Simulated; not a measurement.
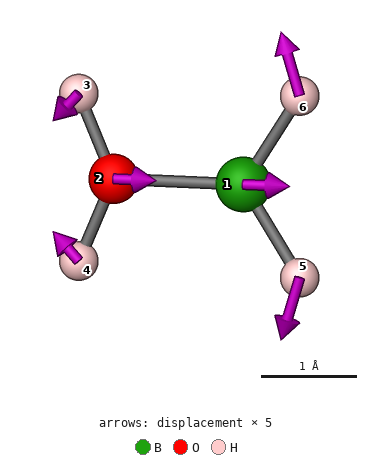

This is a relaxation of BH₄O (charge +1). The starting structure is drawn; purple arrows show the displacements, magnified 5 times. The two geometries are superimposed by the best rigid fit.

The picture is a ball-and-stick view, seen at a tilt.

Theory: RKS PBE-D4/def2-SVP. Settings: force threshold 0.03 eV/Å; at most 250 steps.

Q: Atoms of which element are displaced furthest, and by how much?

A: Hydrogen: up to 0.14 Å, against 0.11 Å for boron.

Q: What did the optimiser do to the structure, and how much energy did it gain?

A: The largest moves after the best rigid fit, 0.14 Å, are those of H5 and H6. By element the largest moves are H 0.14 Å, B 0.11 Å, O 0.10 Å. Near-neighbour distances that change, for instance: B1–H5 1.150 → 1.200 Å, O2–H3 0.970 → 0.990 Å, B1–O2 1.441 → 1.449 Å. Among the angles between lasting bonds that change: H3–O2–H4 132.9° → 113.4°, H5–B1–H6 114.0° → 132.9°, B1–O2–H3 113.5° → 123.3°. The energy falls by 0.465 eV in 4 geometry steps. The largest force component goes from 2.8 to 0.015 eV/Å.

Cost: the run behind this (6 atoms in its input) took 2.3 s of wall time on 2 threads of Arm Neoverse V2. Launch command: `dft run in.yaml --threads 2 --pin off --events-out ev --progress --plain --max-ram 4352MiB`. The host was shared, and the program was a development build.
